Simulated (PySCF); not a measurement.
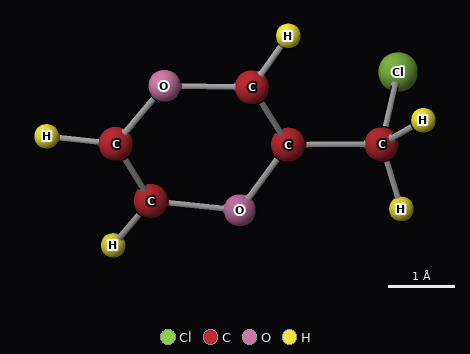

The input geometry (ball-and-stick view, seen at a tilt).

## NMR shielding calculation, with input and output: C₅H₅ClO₂

System: C₅H₅ClO₂.
Method: GIAO PBE0/pcSseg-1 NMR shielding, non-relativistic, gas phase (PySCF 2.14.0).

The geometry comes from this level: GFN2-xTB. Figures and captions count atoms from 1; the log counts them from 0 in places.

**Input**
```
{"job": {"kind": "nmr", "xc": "PBE0", "basis": "pcSseg-1"}, "charge": 0, "multiplicity": 1}
Cl    -2.366969    -1.755175     0.798090
C     -1.985542    -0.343792    -0.255707
C     -0.556890     0.033925    -0.110378
C     -0.088158     0.847125     0.829011
O      1.242871     1.167480     0.992275
C      2.066525     0.405102     0.176057
C      1.614635    -0.411853    -0.757745
O      0.271730    -0.594313    -1.041342
H     -2.650943     0.459125     0.052694
H     -2.189583    -0.659191    -1.277402
H     -0.718194     1.323623     1.559901
H      3.108549     0.543782     0.400162
H      2.247580    -1.015352    -1.383343
```

The first line tells a small driver script what to run in PySCF; the rest is the geometry in Å.

Launched with:
```bash
OMP_NUM_THREADS=1 python <driver script> task.json out
```

**The program's output**
```
coarse grid: 12328 points
cycle   1  E = -803.3822856929  dE =  1.444e+00  |g| = 6.021e-01  |ddm| = 3.422e+00
cycle   2  E = -803.3235665079  dE =  5.872e-02  |g| = 8.414e-01  |ddm| = 1.142e+00
cycle   3  E = -803.4475087132  dE = -1.239e-01  |g| = 1.009e-01  |ddm| = 7.027e-01
cycle   4  E = -803.4493106532  dE = -1.802e-03  |g| = 3.277e-02  |ddm| = 9.419e-02
cycle   5  E = -803.4494571933  dE = -1.465e-04  |g| = 2.083e-02  |ddm| = 4.635e-02
cycle   6  E = -803.4495534599  dE = -9.627e-05  |g| = 4.527e-03  |ddm| = 2.107e-02
cycle   7  E = -803.4495574485  dE = -3.989e-06  |g| = 1.281e-03  |ddm| = 5.015e-03
final grid: 117064 points
cycle   8  E = -803.5181952388  dE = -2.106e-05  |g| = 1.409e-02  |ddm| = 2.281e-02
cycle   9  E = -803.5181453372  dE =  4.990e-05  |g| = 2.193e-02  |ddm| = 2.195e-02
cycle  10  E = -803.5182295201  dE = -8.418e-05  |g| = 1.186e-03  |ddm| = 1.423e-02
cycle  11  E = -803.5182297815  dE = -2.614e-07  |g| = 2.277e-04  |ddm| = 1.197e-03
cycle  12  E = -803.5182297888  dE = -7.348e-09  |g| = 1.388e-04  |ddm| = 2.789e-04
cycle  13  E = -803.5182297928  dE = -3.974e-09  |g| = 3.538e-05  |ddm| = 1.392e-04
cycle  14  E = -803.5182297930  dE = -2.608e-10  |g| = 1.308e-05  |ddm| = 3.945e-05
```

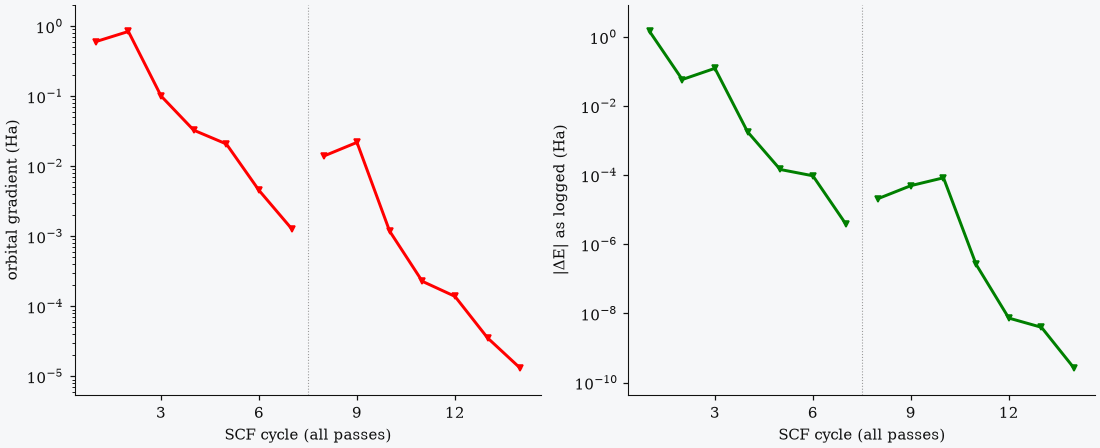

Convergence of the self-consistent field: orbital gradient and size of the energy change against the SCF cycle. The dotted line marks the change from a coarse to the final integration grid. The first 7 cycles use a coarse grid, the final grid takes over at cycle 8, and the field converges after 14 cycles in all.

```
converged SCF energy = -803.5182297930

GIAO shielding tensors (ppm)
atom      isotropic    diamagn.    paramagn.     s11        s22        s33       span
  0 Cl     784.573    1145.394    -360.821    495.390    767.773   1090.556    595.166
  1 C      138.745     243.904    -105.159    114.711    143.069    158.455     43.744
  2 C       41.726     256.672    -214.946    -41.372     64.533    102.016    143.389
  3 C       49.746     252.136    -202.390    -28.914     74.666    103.487    132.401
  4 O      224.122     394.614    -170.492    158.004    163.269    351.094    193.090
  5 C       53.412     251.002    -197.590    -29.663     81.193    108.705    138.368
  6 C       50.763     249.881    -199.118    -32.321     78.580    106.031    138.352
  7 O      218.368     397.299    -178.931    158.911    167.836    328.358    169.446
  8 H       27.938      28.074      -0.136     22.150     27.386     34.277     12.127
  9 H       27.931      27.738       0.193     22.651     27.253     33.888     11.237
 10 H       25.998      31.154      -5.156     24.141     25.000     28.851      4.710
 11 H       26.223      28.867      -2.643     25.095     26.352     27.223      2.128
 12 H       26.072      29.362      -3.290     24.677     25.932     27.607      2.930
```

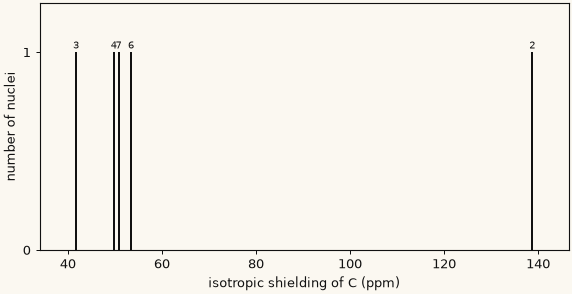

Isotropic shieldings of the carbon nuclei in this fixed geometry, labelled by atom number; shielding grows to the right, so chemical shift grows to the left. The least shielded is C3 (41.7 ppm), the most shielded C2 (138.7 ppm).

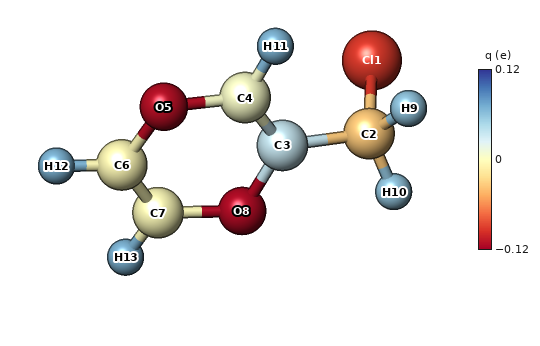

Hirshfeld charges, as the colour of each atom (ball-and-stick view, seen at a tilt; atoms are numbered from 1 in the order of the input). By element: Cl −0.09, C −0.03 to +0.03, O −0.11 and H +0.06 to +0.07 e.

**Key numbers**

- outcome: converged
- total energy: −803.518230 hartree
- HOMO: −5.81 eV
- LUMO: −0.78 eV
- dipole moment: 1.72 D
- isotropic shielding, Cl: 784.6 ppm
- isotropic shielding, C: 41.7 to 138.7 ppm
- isotropic shielding, O: 218.4 to 224.1 ppm
- isotropic shielding, H: 26.0 to 27.9 ppm
- hardware: 1 CPU thread, shared host
- wall time: 18 s
- peak memory: 0.75 GiB

Hardware: one thread of AMD EPYC 7B13. The machine was shared with other jobs.
